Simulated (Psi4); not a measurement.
Run report: BNH2Cl2, single-point calculation

System: BNH2Cl2, SMILES NB(Cl)Cl.
Method: TPSSh/def2-TZVPP, RKS (Psi4 1.11).

The geometry comes from this level: PBE0-D4/def2-TZVP.

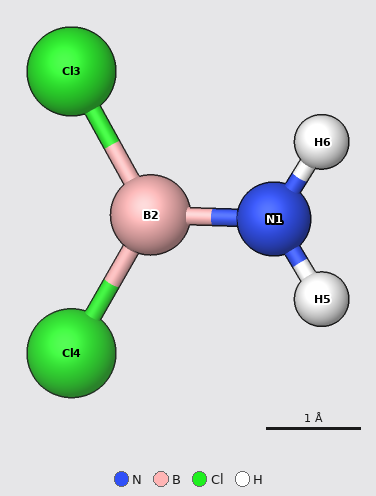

Fig. 1: The structure (ball-and-stick view, seen at a tilt; atoms are numbered from 1 in the order of the input). Bond lengths as drawn: B–Cl 1.76 Å, B–N 1.38 Å and H–N 1.01 Å.

Input file (calc.py)
```python
import psi4

psi4.set_memory(1600000000)
psi4.set_num_threads(1)
psi4.set_output_file('run.log', False)

geom = psi4.geometry("""
0 1
N      0.479500     0.537500     0.353200
B     -0.329000    -0.400500    -0.264400
Cl    -2.038200    -0.065500    -0.525000
Cl     0.342900    -1.939100    -0.796300
H      1.458300     0.378700     0.517300
H      0.128700     1.425000     0.668800
units angstrom
symmetry c1
""")

psi4.set_options({
    'basis': 'def2-TZVPP',
    'scf_type': 'df',
    'scf_initial_accelerator': 'ediis',
})

result = psi4.energy('TPSSH', molecule=geom)
print('E =', round(result, 9))
```

Command:
```bash
python calc.py
```

Output
```
h
    h
    h

    -----------------------------------------------------------------------

    Memory:     1.5 GiB
    Threads:    1
                ecpint, einsums, f̶o̶r̶t̶e̶, gauxc, gcp, g̶d̶m̶a̶, geometric, g̶p̶u̶_̶d̶f̶c̶c̶,
                i̶n̶t̶e̶g̶r̶a̶t̶o̶r̶x̶x̶, i̶p̶i̶, libefp, m̶d̶i̶, m̶p̶2̶d̶, m̶r̶c̶c̶, ooo,
                o̶p̶e̶n̶f̶e̶r̶m̶i̶o̶n̶p̶s̶i̶4̶, pcmsolver, p̶s̶i̶4̶f̶o̶c̶k̶c̶i̶, p̶s̶i̶x̶a̶s̶,
                p̶y̶e̶i̶n̶s̶u̶m̶s̶, r̶e̶s̶p̶, s̶i̶m̶i̶n̶t̶, s̶n̶s̶m̶p̶2̶,
                v̶2̶r̶d̶m̶_̶c̶a̶s̶s̶c̶f̶

   => Loading Basis Set <=

    Name: DEF2-TZVPP
    Role: ORBITAL
    Keyword: BASIS

         ---------------------------------------------------------
                                   SCF
                              RKS Reference
                        1 Threads,   1525 MiB Core
         ---------------------------------------------------------

  ==> Geometry <==

    Molecular point group: c1
    Full point group: C1

    Geometry (in Angstrom), charge = 0, multiplicity = 1:

       Center              X                  Y                   Z               Mass
    ------------   -----------------  -----------------  -----------------  -----------------
         N            1.042491300180     1.209524223136     0.796386848103    14.003074004430
         B            0.233991300180     0.271524223136     0.178786848103    11.009305360000
         CL          -1.475208699820     0.606524223136    -0.081813151897    34.968852682000
         CL           0.905891300180    -1.267075776864    -0.353113151897    34.968852682000
         H            2.021291300180     1.050724223136     0.960486848103     1.007825032230
         H            0.691691300180     2.097024223136     1.111986848103     1.007825032230

  Running in c1 symmetry.

  Rotational constants: A =      0.22836  B =      0.10326  C =      0.07111 [cm^-1]
  Rotational constants: A =   6845.97247  B =   3095.76973  C =   2131.77469 [MHz]
  Nuclear repulsion =  182.134356758562745

  Charge       = 0
  Multiplicity = 1
  Electrons    = 48
  Nalpha       = 24
  Nbeta        = 24

  ==> Algorithm <==

  SCF Algorithm Type is DF.
  DIIS enabled.
  MOM disabled.
  Fractional occupation disabled.
  Guess Type is SAD.
  Energy threshold   = 1.00e-06
  Density threshold  = 1.00e-06
  Integral threshold = 1.00e-12

  ==> Primary Basis <==

  Basis Set: DEF2-TZVPP
    Blend: DEF2-TZVPP
    Number of shells: 62
    Number of basis functions: 174
    Number of Cartesian functions: 198
    Spherical Harmonics?: true
    Max angular momentum: 3

  ==> DFT Potential <==

   => LibXC <=

    Version 7.1.2

   => Composite Functional: TPSSH <=

    TPSSh Hyb-GGA Exchange-Correlation Functional

    Deriv               =              1
    GGA                 =           TRUE
    Meta                =           TRUE

    Exchange Hybrid     =           TRUE
    MP2 Hybrid          =          FALSE

   => Exchange Functionals <=

    0.9000   Tao, Perdew, Staroverov & Scuseria

   => Exact (HF) Exchange <=

    0.1000               HF

   => Correlation Functionals <=

    1.0000   Tao, Perdew, Staroverov & Scuseria

   => LibXC Density Thresholds  <==

    XC_HYB_MGGA_XC_TPSSH:  1.00E-15

   => Molecular Quadrature <=

    Radial Scheme          =       TREUTLER
    Pruning Scheme         =           NONE
    Nuclear Scheme         =       TREUTLER

    Blocking Scheme        =         OCTREE
    BS radius alpha        =              1
    Pruning alpha          =              1
    Radial Points          =             75
    Spherical Points       =            302
    Total Points           =         129366
    Total Blocks           =           1036
    Max Points             =            255
    Max Functions          =            162
    Weights Tolerance      =       1.00E-15

   => Loading Basis Set <=

    Name: (DEF2-TZVPP AUX)
    Role: JKFIT
    Keyword: DF_BASIS_SCF

  ==> Integral Setup <==

  DFHelper Memory: AOs need 0.103 GiB; user supplied 0.103 GiB.
  SCF_SUBTYPE=INCORE selected. In-core MEM_DF algorithm will be used.
  Using in-core AOs.

  ==> MemDFJK: Density-Fitted J/K Matrices <==

    J tasked:                   Yes
    K tasked:                   Yes
    wK tasked:                   No
    Memory [MiB]:               105
    Algorithm:                 Core
    Schwarz Cutoff:           1E-12
    Mask sparsity (%):       4.4524
    Fitting Condition:        1E-10

   => Auxiliary Basis Set <=

  Basis Set: (DEF2-TZVPP AUX)
    Blend: DEF2-UNIVERSAL-JKFIT
    Number of shells: 138
    Number of basis functions: 444
    Number of Cartesian functions: 532
    Spherical Harmonics?: true
    Max angular momentum: 4

  Cached 50.0% of DFT collocation blocks in 0.575 [GiB].

  Minimum eigenvalue in the overlap matrix is 5.2028182309E-04.
  Reciprocal condition number of the overlap matrix is 7.3193059079E-05.
    Using symmetric orthogonalization.

  ==> Pre-Iterations <==

  SCF Guess: Superposition of Atomic Densities via on-the-fly atomic UHF (no occupation information).

   -------------------------
    Irrep   Nso     Nmo
   -------------------------
     A        174     174
   -------------------------
    Total     174     174
   -------------------------

  ==> Iterations <==

                           Total Energy        Delta E     RMS |[F,P]|

   @DF-RKS iter SAD: -1001.11683719065707   -1.00112e+03   0.00000e+00
   @DF-RKS iter   1: -1001.07022005538192    4.66171e-02   5.56496e-03 DIIS/EDIIS
   @DF-RKS iter   2: -1000.41349375262939    6.56726e-01   7.98100e-03 DIIS/EDIIS
   @DF-RKS iter   3: -1001.41595036030765   -1.00246e+00   1.20855e-03 DIIS/EDIIS
   @DF-RKS iter   4: -1001.43483277845644   -1.88824e-02   4.04628e-04 DIIS/EDIIS
   @DF-RKS iter   5: -1001.43672411232399   -1.89133e-03   9.99495e-05 DIIS
   @DF-RKS iter   6: -1001.43683205533159   -1.07943e-04   3.71868e-05 DIIS
   @DF-RKS iter   7: -1001.43685088608424   -1.88308e-05   8.24792e-06 DIIS
   @DF-RKS iter   8: -1001.43685187299616   -9.86912e-07   1.20934e-06 DIIS
   @DF-RKS iter   9: -1001.43685189233645   -1.93403e-08   4.24643e-07 DIIS
  Energy and wave function converged.

  ==> Post-Iterations <==

   Electrons on quadrature grid:
      Ntotal   =   48.0000040332 ; deviation = 4.033e-06

    Orbital Energies [Eh]
    ---------------------

    Doubly Occupied:

       1A   -101.370057     2A   -101.370049     3A    -14.269934
       4A     -9.373622     5A     -9.373614     6A     -7.119102
       7A     -7.119094     8A     -7.113923     9A     -7.113915
      10A     -7.112779    11A     -7.112770    12A     -6.778824
      13A     -0.886336    14A     -0.819298    15A     -0.798197
      16A     -0.526746    17A     -0.521840    18A     -0.439391
      19A     -0.389171    20A     -0.369565    21A     -0.321252
      22A     -0.310688    23A     -0.296029    24A     -0.286548

    Virtual:

      25A     -0.010246    26A      0.018479    27A      0.058985
      28A      0.061012    29A      0.087217    30A      0.110756
      31A      0.127368    32A      0.147528    33A      0.170522
      34A      0.219624    35A      0.245116    36A      0.265206
      37A      0.285917    38A      0.297300    39A      0.329833
      40A      0.337378    41A      0.354853    42A      0.358338
      43A      0.363408    44A      0.397238    45A      0.431366
      46A      0.431729    47A      0.436566    48A      0.441781
      49A      0.443753    50A      0.491159    51A      0.521532
      52A      0.570502    53A      0.573710    54A      0.588794
      55A      0.626288    56A      0.667030    57A      0.669743
      58A      0.721366    59A      0.733040    60A      0.807659
      61A      0.845981    62A      0.900154    63A      0.900421
      64A      0.956214    65A      0.980644    66A      0.991408
      67A      1.037455    68A      1.101342    69A      1.105317
      70A      1.142074    71A      1.186165    72A      1.252161
      73A      1.285932    74A      1.346929    75A      1.429553
      76A      1.556421    77A      1.578586    78A      1.591541
      79A      1.648487    80A      1.690396    81A      1.714638
      82A      1.719474    83A      1.737878    84A      1.742441
      85A      1.767341    86A      1.791198    87A      1.801127
      88A      1.809724    89A      1.818742    90A      1.890263
      91A      1.902808    92A      1.904289    93A      1.936065
      94A      1.944220    95A      1.979173    96A      2.005730
      97A      2.082828    98A      2.088541    99A      2.095500
     100A      2.104914   101A      2.113868   102A      2.144453
     103A      2.229759   104A      2.236324   105A      2.243041
     106A      2.266417   107A      2.279539   108A      2.296492
     109A      2.349493   110A      2.381043   111A      2.454506
     112A      2.516027   113A      2.521804   114A      2.534920
     115A      2.591891   116A      2.624556   117A      2.806661
     118A      2.862000   119A      2.887719   120A      2.948732
     121A      3.012086   122A      3.084876   123A      3.187140
     124A      3.189463   125A      3.209522   126A      3.281621
     127A      3.299953   128A      3.301191   129A      3.401862
     130A      3.540802   131A      3.607176   132A      3.767072
     133A      3.874844   134A      3.942575   135A      4.034800
     136A      4.068126   137A      4.115313   138A      4.168932
     139A      4.442421   140A      4.454278   141A      4.518231
     142A      4.650158   143A      4.705427   144A      4.728444
     145A      4.941163   146A      5.006763   147A      5.525754
     148A      5.590756   149A      5.725720   150A      5.772633
     151A      5.907598   152A      6.256926   153A      6.561949
     154A      6.587021   155A      8.020346   156A      8.029987
     157A      8.046071   158A      8.049890   159A      8.125374
     160A      8.133169   161A      8.204413   162A      8.208963
     163A      8.216234   164A      8.266479   165A     10.711121
     166A     10.753940   167A     10.778869   168A     10.873238
     169A     11.281276   170A     11.313958   171A     14.732621
     172A     25.117399   173A     25.160501   174A     32.688685

    Final Occupation by Irrep:
              A
    DOCC [    24 ]
    NA   [    24 ]
    NB   [    24 ]

  @DF-RKS Final Energy: -1001.43685189233645

   => Energetics <=

    Nuclear Repulsion Energy =            182.1343567585627454
    One-Electron Energy =               -1742.7039512234737231
    Two-Electron Energy =                 620.8637700970353990
    DFT Exchange-Correlation Energy =     -61.7310275244608775
    Empirical Dispersion Energy =           0.0000000000000000
    VV10 Nonlocal Energy =                  0.0000000000000000
    Total Energy =                      -1001.4368518923364491

Computation Completed

Properties will be evaluated at   0.000000,   0.000000,   0.000000 [a0]

Properties computed using the SCF density matrix

 Multipole Moments:

 ------------------------------------------------------------------------------------
     Multipole            Electronic (a.u.)      Nuclear  (a.u.)        Total (a.u.)
 ------------------------------------------------------------------------------------

 L = 1.  Multiply by 2.5417464519 to convert [e a0] to [Debye]
 Dipole X            :         -2.1921948            2.8383354            0.6461406
 Dipole Y            :         -2.5433087            3.2931553            0.7498465
 Dipole Z            :         -1.6745642            2.1682126            0.4936485
 Magnitude           :                                                    1.1060996

 ------------------------------------------------------------------------------------

	total time  =         30 seconds =       0.50 minutes
```

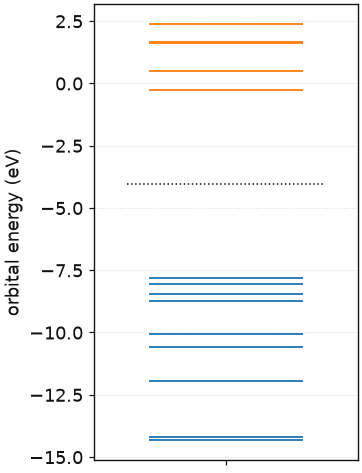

Fig. 2: Orbital energies near the frontier; the dotted line parts filled from empty levels, and levels within 0.02 eV of each other stand side by side. Highest filled −7.80 eV, lowest empty −0.28 eV, 7.52 eV apart.

Key numbers

| quantity | value |
| --- | --- |
| outcome | converged |
| total energy | −1001.436852 hartree |
| basis functions | 174 |
| HOMO | −7.80 eV |
| LUMO | −0.28 eV |
| dipole moment | 2.81 D |
| hardware | 1 thread of Intel Xeon @ 2.50GHz (Skylake/Cascade Lake), 64 GiB of memory available, shared host |
| wall time | 31 s |
| peak memory | 0.9 GiB |
